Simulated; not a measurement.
**SnSO (1T monolayer (Janus)): the gap up the ladder of methods**

What gap does each level of theory give for SnSO (1T monolayer (Janus)), and in what time?

Method: density functionals, hybrids and G0W0, plane waves, PAW.

## (1) The structure

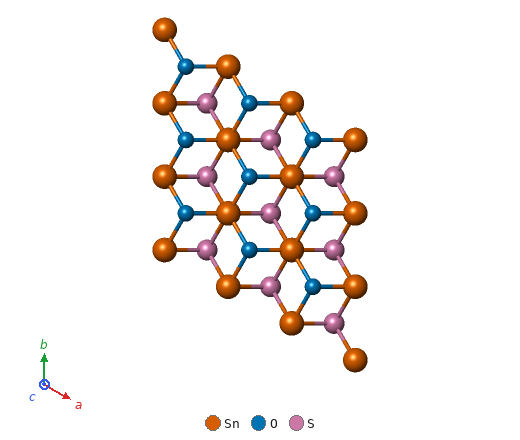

The starting structure, seen from above (tin orange, oxygen blue, sulfur pink). 3×3×1 cells are drawn. Some periodic images of atoms are drawn too.

The cell holds 3 atoms: 1 Sn, 1 O and 1 S. Cell: a = 3.463 Å, b = 3.463 Å, c = 28.200 Å, α = 90.0°, β = 90.0°, γ = 120.0°. Vacuum lies along c.

The structure was relaxed with PBE. The runs that relaxed it are not among those shown. The Coulomb interaction is cut off across the vacuum.

The logs state that the PAW files were generated under PBE.

## (2) PBE on the 6×6×1 mesh

Levels along a band path and on the mesh show where this functional puts the band edges.

This step: DFT, PBE, plane waves, PAW; PAW set soft_1.

The input, input.yaml:

```yaml
crystal:
  lattice:
    - [3.4627542036, 0.0, 0.0]
    - [-1.7313771018, 2.9988331074, 0.0]
    - [0.0, 0.0, 28.2]
  atoms:
    - { symbol: Sn, position: [0.0, 0.0, 0.5105366103] }
    - { symbol: O, position: [0.3333333333, 0.6666666667, 0.5439475184] }
    - { symbol: S, position: [0.6666666667, 0.3333333333, 0.4560524816] }
  periodic: [true, true, false]
kpoints:
  mp_grid: { grid: [6, 6, 1] }
  band_path:
    path:
      - [0, 0, 0]
      - [0.5, 0, 0]
      - [0.3333333333333, 0.3333333333333, 0]
      - [0, 0, 0]
    npoints: 10
hamiltonian:
  xc: pbe
  pseudopotentials: { kind: paw, paw: { folder: soft_1 } }
scf:
  occupations: { method: fermi_dirac, width: 0.02 }
  n_extra_bands: 5
output:
  eigenvalues: true
  write_density: true
  write_potential: true
  elf: true
  volumetric_format: npy
```

Launch:

```
$ dft run input.yaml --threads 4 --pin off --max-ram 17510MiB --backend cpu --events-out ev --progress --plain --runs-dir out
```

Numbers of over 12 decimals in the logs are rounded to 6 here.

Output:

```text
scf.n_extra_bands = 5 over 13 filled bands (N_el = 26.0): the run solves 18 bands
Engine: dft, aarch64-unknown-linux-gnu
Pseudopotentials: kind: paw
Pseudopotential: Sn, paw, valence charge 14, recommended cutoff 420 eV (normal), soft_1/Sn.paw
Pseudopotential: O, paw, valence charge 6, recommended cutoff 420 eV (normal), soft_1/O.paw
Pseudopotential: S, paw, valence charge 6, recommended cutoff 420 eV (normal), soft_1/S.paw
Functional definition: PBE
  parameter kappa = 0.804
  parameter beta = 0.066725
  exchange = pbe_x(kappa = kappa, mu = beta*pi^2/3)
  correlation = pbe_c(beta = beta)
Crystal: 3 atoms, lattice volume = 292.835 Å³
Basis set: ecut = 420 eV, 5741 PW (Γ)
Bands: 18, of which v1, the nominal top of the filled ones, is band 13 counted from 1 (12 counted from 0)
Symmetry: 6 space group operations
Space group: P3m1 (ITA 156), of the structure as read, at distance tolerance 6.6e-5 Å
k-points: 7 of 36 (time reversal used)
Non-local potential: Sn, projectors of the file, l = 0: 2, l = 1: 2, l = 2: 2, l = 3: 1
Non-local potential: O, projectors of the file, l = 0: 2, l = 1: 2, l = 2: 1
Non-local potential: S, projectors of the file, l = 0: 2, l = 1: 2, l = 2: 1
PAW form: soft (Blöchl's): semilocal exchange-correlation on the pseudo side does not see the compensation charge
PAW one-centre angular grid: Sn, 590 points (default); XC on 64 Gauss nodes
PAW one-centre angular grid: O, 110 points (default); XC on 64 Gauss nodes
PAW one-centre angular grid: S, 110 points (default); XC on 64 Gauss nodes
Initial density: superposition of atomic densities (neutral atoms: chi_scale 0, normalization atom)
Initial wavefunctions: pseudopotential atomic-orbital guess
Functional: x = pbe(κ = 0.804, μ = 0.219515), c = pbe(β = 0.066725)
SCF iter   1: F=—  HF=-7495.523143 eV  |F-HF|=—  |Δ(HF+E_count)|=         —  Δρ=4.68e-2  dr2=7.49e0  ethr=3.10e-3  ⟨swp⟩=16.6  Hψ=1319  notcnv=0
preconditioner: auto → none  [insulator: Δε(μ)=1.372 eV  Ē_g=17.630 eV  σ=0.020 eV  W_gap=1.00  n_scr=16 (ndim 8)  ℏωp=11.1 eV  f_vac=0.778  D(μ)=0.00/eV (n_scr^D=0)  ε∞_Penn≈1.4]
SCF iter   2: F=—  HF=-7495.299414 eV  |F-HF|=—  |Δ(HF+E_count)|=   2.24e-1  Δρ=5.69e-2  dr2=1.23e1  ethr=3.10e-3  ⟨swp⟩=5.6  Hψ=467  notcnv=0  defer=7
SCF iter   3: F=—  HF=-7493.948855 eV  |F-HF|=—  |Δ(HF+E_count)|=    1.35e0  Δρ=1.40e-2  dr2=2.93e0  ethr=3.10e-3  ⟨swp⟩=5.9  Hψ=443  notcnv=0  defer=6
SCF iter   4: F=—  HF=-7493.600596 eV  |F-HF|=—  |Δ(HF+E_count)|=   3.48e-1  Δρ=8.12e-3  dr2=1.91e-1  ethr=3.10e-3  ⟨swp⟩=3.7  Hψ=220  notcnv=0  defer=6
SCF iter   5: F=—  HF=-7493.587462 eV  |F-HF|=—  |Δ(HF+E_count)|=   1.31e-2  Δρ=3.20e-3  dr2=3.90e-2  ethr=7.35e-4  ⟨swp⟩=4.6  Hψ=350  notcnv=0  defer=6
SCF iter   6: F=—  HF=-7493.581998 eV  |F-HF|=—  |Δ(HF+E_count)|=   5.46e-3  Δρ=1.10e-3  dr2=5.68e-3  ethr=1.50e-4  ⟨swp⟩=4.1  Hψ=275  notcnv=0  defer=6
SCF iter   7: F=—  HF=-7493.581289 eV  |F-HF|=—  |Δ(HF+E_count)|=   7.08e-4  Δρ=2.02e-4  dr2=1.65e-4  ethr=2.19e-5  ⟨swp⟩=3.9  Hψ=260  notcnv=0  defer=6
SCF iter   8: F=—  HF=-7493.581328 eV  |F-HF|=—  |Δ(HF+E_count)|=   3.84e-5  Δρ=4.59e-5  dr2=7.78e-6  ethr=6.35e-7  ⟨swp⟩=3.4  Hψ=267  notcnv=0  defer=6
SCF iter   9: F=—  HF=-7493.581379 eV  |F-HF|=—  |Δ(HF+E_count)|=   5.16e-5  Δρ=1.43e-5  dr2=1.41e-6  ethr=2.99e-8  ⟨swp⟩=3.1  Hψ=266  notcnv=0  defer=6
SCF iter  10: F=—  HF=-7493.581379 eV  |F-HF|=—  |Δ(HF+E_count)|=   1.95e-7  Δρ=4.31e-6  dr2=1.82e-7  ethr=5.42e-9  ⟨swp⟩=2.6  Hψ=217  notcnv=0  defer=6
SCF iter  11: F=-7493.581379 eV  HF=-7493.581379 eV  |F-HF|=2.97e-9  |Δ(HF+E_count)|=   3.41e-8  Δρ=1.23e-6  dr2=3.61e-9  ethr=3.85e-10  ⟨swp⟩=15.3  Hψ=594  notcnv=0
SCF 1 converged in 11 iterations: F = -7493.581379 eV  dr2 = 3.61e-9
[...]
NSCF: frozen V_eff on 31 k-points
WARN: The output density's exchange-correlation potential varies sharply where the density is thin. Do not read a vacuum level from v_tot or v_xc, or from such a field of the output density. On a cell that repeats whose density bears no net charge and no dipole along the vacuum's axis use v_es (v_loc + v_h of the components); under efield.dipole_correction with no amplitude use v_es + v_field, which holds any externa [...]
SCF converged after 11 iterations
Free energy (F): -7493.581379 eV
Harris-Foulkes:  -7493.581379 eV  (|F-HF|=2.97e-9)
Internal energy: -7493.581379 eV  (E = F + TS)
E sigma→0 (E₀):  -7493.581379 eV
Fermi energy:    -5.942325 eV
--- Per-component energies (eV) ---
  E_band       = -474.321706
  E_kinetic    = 441.253049
  E_local      = -36289.032871  (includes V_loc(G=0)·N_el)
  E_nonlocal   = 231.877568
  E_hartree    = 17887.031126
  E_xc         = -284.884034
  E_vxc        = -252.578436  (∫ρ·V_xc dr)
  E_paw        = -5143.145916  (= ΣΔE_a)
  E_vpaw       = -379.905021  (= ΣTr[D̂ρ^β])
  E_aug_tail   = 0.001015  (compensation charges beyond the density's cutoff)
  E_ewald      = 15663.318683
  E_smearing   = -0.000000  (= −TS)
  E_closure    = 0.000000  (closes the sum)
  Σ components = -7493.581379   (vs F -7493.581379, Δ=0.00e0)
--- Band table (eV; the first three rows and the last of 7) ---
  k-point 0: bands = [... 9 lower, -9.0106, -7.9746, -6.3767, -6.3767, -5.5218, -1.7730 (-1.7730°), -0.4259 (-0.4306°), -0.2252, ... 1 higher]
  k-point 1: bands = [... 9 lower, -9.2872, -7.8901, -7.6725, -6.5983, -4.6407, -1.5036 (-1.5035°), -0.1905 (-0.1917°), 0.2080, ... 1 higher]
  k-point 2: bands = [... 9 lower, -9.8118, -8.8375, -7.6090, -6.9280, -4.1490, -1.8036, 0.1937 (0.1937°), 1.2478, ... 1 higher]
  k-point 6: bands = [... 9 lower, -10.3908, -10.0076, -7.8067, -7.3797, -3.4369, -0.3365, 0.5569, 0.7769, ... 1 higher]
  ° read free of the cell's end (the report's vacuum.weakly_bound_levels)
```

Elapsed: 4.2 s, on 4 threads of Arm Neoverse V1, shared host; peak memory 0.48 GiB.

This step gave:

```
filled bands                    : 13
gap                             : 0.8549 eV
valence top at                  : Γ
conduction bottom at            : Γ
least direct gap                : 0.8549 eV
cell height                     : 28.20 Å
thickness between outer atoms   : 2.479 Å
ionisation potential (top face) : 6.432 eV
electron affinity (top face)    : 5.577 eV
```

Over mesh and path the gap is 0.855 eV, direct, at k = Γ. The program's warnings for this run: xc potential rough in thin density.

## (3) PBE+SOC on the 9×9×1 mesh

This run has two-component orbitals with spin-orbit coupling.

This step: DFT, PBE with spin-orbit coupling, plane waves, PAW; PAW set soft_1.

Edit input.yaml of step 2 so:

```diff
@@ -11,3 +11,3 @@
 kpoints:
-  mp_grid: { grid: [6, 6, 1] }
+  mp_grid: { grid: [9, 9, 1] }
   band_path:
@@ -21,11 +21,10 @@
   xc: pbe
-  pseudopotentials: { kind: paw, paw: { folder: soft_1 } }
+  pseudopotentials: { kind: paw_fr, paw: { folder: soft_1 } }
 scf:
   occupations: { method: fermi_dirac, width: 0.02 }
-  n_extra_bands: 5
+  n_extra_bands: 10
+magnetization:
+  noncollinear: true
+  spin_orbit: true
 output:
   eigenvalues: true
-  write_density: true
-  write_potential: true
-  elf: true
-  volumetric_format: npy
```

Output:

```text
[...]
non-collinear run that drives no moment, with spin-orbit: no starting moment large enough to seed its density (crystal.atoms[].spin), no starting occupations that ask for one, no magnetisation constraint and no magnetic field, so the semilocal B_xc is pinned to zero
Crystal: 3 atoms, lattice volume = 292.835 Å³
Basis set: ecut = 420 eV, 5741 PW (Γ)
Bands: 36, of which v1, the nominal top of the filled ones, is band 26 counted from 1 (25 counted from 0)
Symmetry: 6 space group operations + 6 with time reversal
[...]
k-points: 12 of 81 (time reversal used)
Projection manifold: j_resolved (fully-relativistic pseudo-atomic orbitals)
[...]
SCF iter   1: F=—  HF=-7497.660064 eV  |F-HF|=—  |Δ(HF+E_count)|=         —  Δρ=4.67e-2  dr2=7.48e0  dr2_m=0.00e0 (ungated)  ethr=3.10e-3  |M|=0.00e0 ∫|m|=0.00e0 μB  |m|>n=0.0e0 m-floor=0.0e0 τ_xc=0.0e0  β_m=0.30  ⟨swp⟩=17.6  Hψ=4264  notcnv=0
[...]
Absolute magnetization: 0.0000 μB (∫|m|)
  site 0: m = (+0.0000, +0.0000, +0.0000) μB, |m| = 0.0000 μB  (R = 0.91 Å)
  site 1: m = (+0.0000, +0.0000, +0.0000) μB, |m| = 0.0000 μB  (R = 0.91 Å)
  site 2: m = (+0.0000, +0.0000, +0.0000) μB, |m| = 0.0000 μB  (R = 1.04 Å)
Free energy (F): -7495.724900 eV
[...]
Internal energy: -7495.724900 eV  (E = F + TS)
E sigma→0 (E₀):  -7495.724900 eV
Fermi energy:    -5.932117 eV
[...]
--- Band table (eV; the first three rows and the last of 12) ---
  k-point 0: bands = [... 22 lower, -6.4333, -6.4333, -6.3424, -6.3424, -5.5221, -5.5221, -1.8054 (-1.8054°), -1.8054 (-1.8054°), ... 6 higher]
  k-point 1: bands = [... 22 lower, -7.1583, -7.1293, -6.4957, -6.4937, -5.0795, -5.0307, -1.5086 (-1.5086°), -1.3358 (-1.3358°), ... 6 higher]
  k-point 2: bands = [... 22 lower, -7.7085, -7.7041, -6.7274, -6.7249, -4.2887, -4.2641, -1.9047, -1.6788, ... 6 higher]
  k-point 11: bands = [... 22 lower, -7.8211, -7.7999, -7.3847, -7.3839, -3.4403, -3.4327, -0.5211, -0.2163, ... 6 higher]
  ° read free of the cell's end (the report's vacuum.weakly_bound_levels)
[key lines of the parts left out:]
SCF converged after 10 iterations
Magnetization: |M| = 0.0000 μB,  M = (+0.0000, +0.0000, +0.0000) μB
```

Wall time 26 s (4 threads); peak memory 1.1 GiB.

This step gave:

| Property | Result |
| --- | --- |
| filled bands | 26 |
| gap | 0.8204 eV |
| valence top at | Γ |
| conduction bottom at | Γ |
| least direct gap | 0.8204 eV |
| cell height | 28.20 Å |
| thickness between outer atoms | 2.479 Å |
| ionisation potential (top face) | 6.400 eV |
| electron affinity (top face) | 5.579 eV |

Over mesh and path the gap is 0.820 eV, direct, at k = Γ. PBE+SOC against PBE: 0.820 − 0.855 = −0.035 eV. The runs also differ in mesh (6×6×1 and 9×9×1), so how much of this comes from spin-orbit coupling alone is not known.

## (4) HSE06 on the 6×6×1 mesh

HSE06 mixes in a quarter of exact exchange at short range.

This step: DFT, HSE06, plane waves, PAW; PAW set soft_1.

input.yaml, the sections that differ from step 3:

```yaml
kpoints:
  mp_grid: { grid: [6, 6, 1] }
  band_path:
    path: [[0.0, 0.0, 0.0], [0.5, 0.0, 0.0], [0.3333333333, 0.3333333333, 0.0]]
    npoints: 1
hamiltonian:
  xc: hse06
  pseudopotentials: { kind: paw, paw: { folder: soft_1 } }
scf:
  occupations: { method: fixed }
  n_extra_bands: 5
  convergence: { dr2_threshold: 1.0e-10 }
# crystal, output: as in step 3
# magnetization: removed
```

Output:

```text
[...]
davidson cushion auto → on  (no smearing: the cushion is to keep the highest requested band from converging to the state above it; pin scf.eigensolver.cushion to override)
Crystal: 3 atoms, lattice volume = 292.835 Å³
Basis set: ecut = 420 eV, 5741 PW (Γ)
Bands: 18, of which v1, the nominal top of the filled ones, is band 13 counted from 1 (12 counted from 0)
Symmetry: 6 space group operations
[...]
k-points: 7 of 36 (time reversal used)
[...]
k-point 0: bands = [... 9 lower, -10.0521, -9.0734, -7.0147, -7.0147, -5.2809, -1.3648, -0.2793, -0.1254, ... 1 higher]
  k-point 1: bands = [... 9 lower, -10.3466, -8.8333, -8.5277, -7.2590, -4.3246, -1.0607, 0.0202, 0.3448, ... 1 higher]
  k-point 2: bands = [... 9 lower, -10.9053, -9.8814, -8.5611, -7.6321, -3.7653, -1.3759, 0.6499, 1.4859, ... 1 higher]
  k-point 6: bands = [... 9 lower, -11.5971, -11.0398, -8.8679, -8.1303, -2.9434, 0.1784, 1.2069, 1.4239, ... 1 higher]
  the weakly bound empty levels are not read free of the cell's end (exact_exchange)
[key lines of the parts left out:]
Free energy (F): -7497.882179 eV
Fermi energy:    -7.014749 eV
```

Elapsed: 58 s, on 4 threads; peak memory 3.6 GiB; 3.5 min of CPU time.

Numbers from this step:

* gap: 1.734 eV
* valence top at: Γ
* conduction bottom at: Γ
* least direct gap: 1.734 eV
* ionisation potential (top face): 7.043 eV
* electron affinity (top face): 5.309 eV
* exact-exchange fraction: 0.25

Over mesh and listed points the gap is 1.734 eV, direct, at k = Γ. HSE06 against PBE: 1.734 − 0.855 = +0.879 eV, with the same mesh, files and cutoff, and both edges at the same k points.

## (5) PBE0 on the 6×6×1 mesh

PBE0 mixes in a quarter of exact exchange at all distances.

This step: DFT, PBE0, plane waves, PAW; PAW set soft_1.

Edit input.yaml of step 4 so:

```diff
@@ -16,3 +16,3 @@
 hamiltonian:
-  xc: hse06
+  xc: pbe0
   pseudopotentials: { kind: paw, paw: { folder: soft_1 } }
@@ -21,4 +21,7 @@
   n_extra_bands: 5
-  convergence: { dr2_threshold: 1.0e-10 }
 output:
   eigenvalues: true
+  write_density: true
+  write_potential: true
+  elf: true
+  volumetric_format: npy
```

Output:

```text
[...]
Crystal: 3 atoms, lattice volume = 292.835 Å³
Basis set: ecut = 420 eV, 5741 PW (Γ)
Bands: 18, of which v1, the nominal top of the filled ones, is band 13 counted from 1 (12 counted from 0)
Symmetry: 6 space group operations
[...]
k-points: 7 of 36 (time reversal used)
[...]
k-point 0: bands = [... 9 lower, -10.4413, -9.4791, -7.3862, -7.3862, -4.9538, -1.0249, -0.0937, 0.0207, ... 1 higher]
  k-point 1: bands = [... 9 lower, -10.7406, -9.2333, -8.9197, -7.6330, -3.9779, -0.7083, 0.2431, 0.5037, ... 1 higher]
  k-point 2: bands = [... 9 lower, -11.3051, -10.2909, -8.9575, -8.0111, -3.4080, -1.0231, 0.9956, 1.7146, ... 1 higher]
  k-point 6: bands = [... 9 lower, -12.0190, -11.4540, -9.2727, -8.5183, -2.5674, 0.5467, 1.5815, 1.8003, ... 1 higher]
  the weakly bound empty levels are not read free of the cell's end (exact_exchange)
[key lines of the parts left out:]
Free energy (F): -7497.419277 eV
Fermi energy:    -7.386201 eV
```

Elapsed: 56 s, on 4 threads; peak memory 3.6 GiB.

This step gave:

```yaml
gap: 2.432 eV
valence_top_at: Γ
conduction_bottom_at: Γ
least_direct_gap: 2.432 eV
ionisation_potential_top_face: 7.416 eV
electron_affinity_top_face: 4.984 eV
exact_exchange_fraction: 0.25
```

Over mesh and listed points the gap is 2.432 eV, direct, at k = Γ. PBE0 against HSE06: 2.432 − 1.734 = +0.698 eV, with the same mesh, files and cutoff, and both edges at the same k points. The program's warnings for this run: xc potential rough in thin density.

## (6) G0W0@PBE, 6×6×1 mesh, 567 empty bands, screening to 90 eV, PAW set soft_1 files

G0W0 replaces the xc potential by a self-energy built once from the orbitals of the start. Levels are corrected in the window of bands that the input names, at points of the mesh.

This step: G0W0 on PBE, plane waves, PAW; PAW set soft_1.

The input, input.yaml:

```yaml
crystal:
  lattice:
    - [3.4627542036, 0.0, 0.0]
    - [-1.7313771018, 2.9988331074, 0.0]
    - [0.0, 0.0, 28.2]
  atoms:
    - { symbol: Sn, position: [0.0, 0.0, 0.5105366103] }
    - { symbol: O, position: [0.3333333333, 0.6666666667, 0.5439475184] }
    - { symbol: S, position: [0.6666666667, 0.3333333333, 0.4560524816] }
  periodic: [true, true, false]
kpoints:
  mp_grid: { grid: [6, 6, 1] }
hamiltonian:
  xc: pbe
  pseudopotentials: { kind: paw, paw: { folder: soft_1 } }
scf:
  occupations: { method: fixed }
  convergence: { dr2_threshold: 1.0e-10 }
gw:
  n_empty_bands: 567
  ecut_chi: 90.0
  qp_bands: [v2, c2]
  qp_kpoints: band_edges
  screening: { model: contour_deformation }
```

Output:

```text
[...]
Crystal: 3 atoms, lattice volume = 292.835 Å³
Basis set: ecut = 420 eV, 5741 PW (Γ)
Bands: 17, of which v1, the nominal top of the filled ones, is band 13 counted from 1 (12 counted from 0)
Symmetry: 6 space group operations
[...]
k-points: 7 of 36 (time reversal used)
[...]
2    12     -7.6090   -22.0945     3.7850   -17.6713  0.6832    -8.3159    -8.2472  root ?
[...]
6    12     -7.8067   -22.7927     4.2488   -17.9133  0.6728    -8.5049    -8.4373  root ?
     6    13     -7.3797   -19.9936     2.5956   -16.7550  0.6965    -8.0940    -8.0227  root ?
     6    14     -3.4369   -13.2659    -3.4326   -17.9420  0.7155    -2.3074    -2.1934  root ?
     6    15     -0.3364    -8.6525    -3.8360   -13.5906  0.7528     0.5553     0.7657  root ?
[key lines of the parts left out:]
SCF converged after 14 iterations
Free energy (F): -7493.581379 eV
Fermi energy:    -6.376686 eV
```

Run time: 6.6 min. Hardware: 4 threads; peak memory 5.7 GiB.

This step gave:

```yaml
bands_summed: 580
plane_waves_in_the_screening_matrix: 589
g0w0_gap_over_the_corrected_points: 2.422 eV
k_of_the_valence_top: 0, 0, 0
k_of_the_conduction_bottom: 0, 0, 0
starting_gap_on_the_mesh: 0.8549 eV
z_at_the_valence_top: 0.7139
z_at_the_conduction_bottom: 0.7532
least_direct_g0w0_gap_over_the_corrected_points: 2.422 eV
```

Over 5 of 7 irreducible mesh points the G0W0 gap is 2.422 eV, direct, at k = Γ. The PBE gap of this run on the mesh is 0.855 eV. The two states that bound the G0W0 gap lie that far apart at the start, so the correction of the gap is 2.422 − 0.855 = +1.567 eV. The program marks 19 of the 20 corrected levels as in doubt (energies apart, Σc rises), among them the valence top.

(Part 1 of 2 ends here.)

[Paths, hosts, dates, memory and timing lines, banners, echoed tables and standing remarks are left out of the program output.]

[Logs are printed without paths, hosts, clocks, repeated set-up lines and the standing remarks that a program may print on its own settings, such as how far it seeks lower states.]

[Runs of the session that timed out or met a known fault of the program may be left out.]

[Cells called generated may have been cut or substituted from an entry of the Crystallography Open Database or the Materials Project.]

[Hosts, paths, dates, database ids (printed as entryN), source tags and the programs' standing remarks are cut or masked in the printed files.]
